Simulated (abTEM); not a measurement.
# Electron beams through BaS along [110]

BaS (space group Fm3̄m, No. 225), a = 6.444 Å. A parallel beam of 200 keV electrons enters along [110]; the intensities behind ever thicker crystals come from a multislice simulation (abTEM), averaged over 3 snapshots of vibrating atoms. Each diffracted beam stands for itself alone; its equivalents by symmetry are as strong.

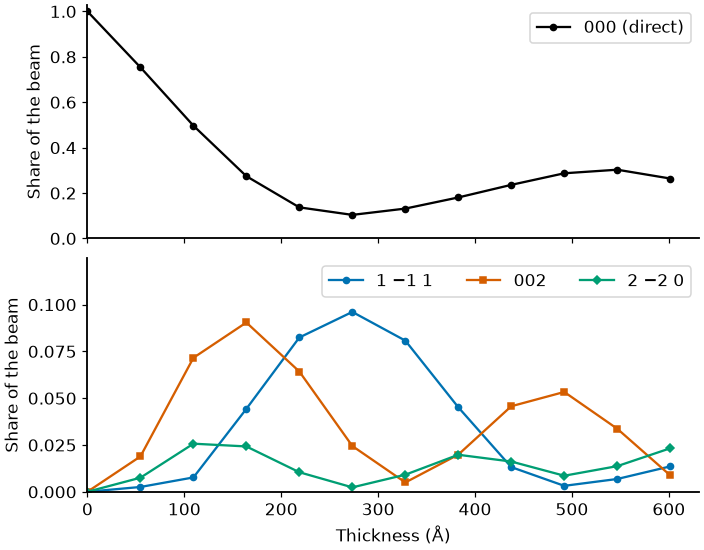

The direct beam falls to 10 % near 273 Å and is back at 30 % near 547 Å. Electrons scatter so strongly that those in the diffracted beams are scattered back again; in thick crystals intensity swings to and fro between the beams. The strongest diffracted beam, 1 −1 1, reaches 9.6 % at 273 Å. The potential includes the change by bonding. With free atoms instead, the largest difference among the thicknesses shown is on 000 at 602 Å: 20.6 instead of 26.4 %.

Cost of the run (abTEM, diffraction pattern, BaS): 2.3 min of wall time on 1 thread of Arm Neoverse V1, shared host.
